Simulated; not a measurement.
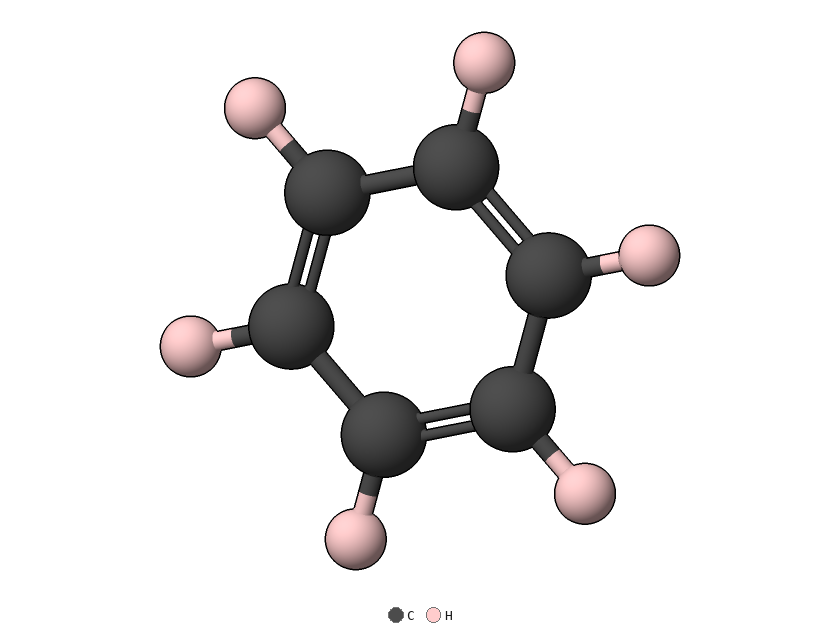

The picture comes from a calculation with the program.

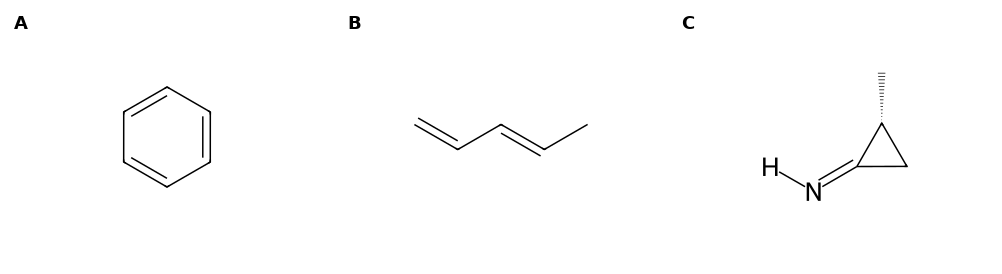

Which structural formula matches the 3D model?

A, `c1ccccc1`.

Run times: 3 timed runs behind this (inputs of 12 to 13 atoms) took 8 to 15 s of wall time each, on 4 threads of Arm Neoverse V1. The hosts were shared, and the program was a development build.
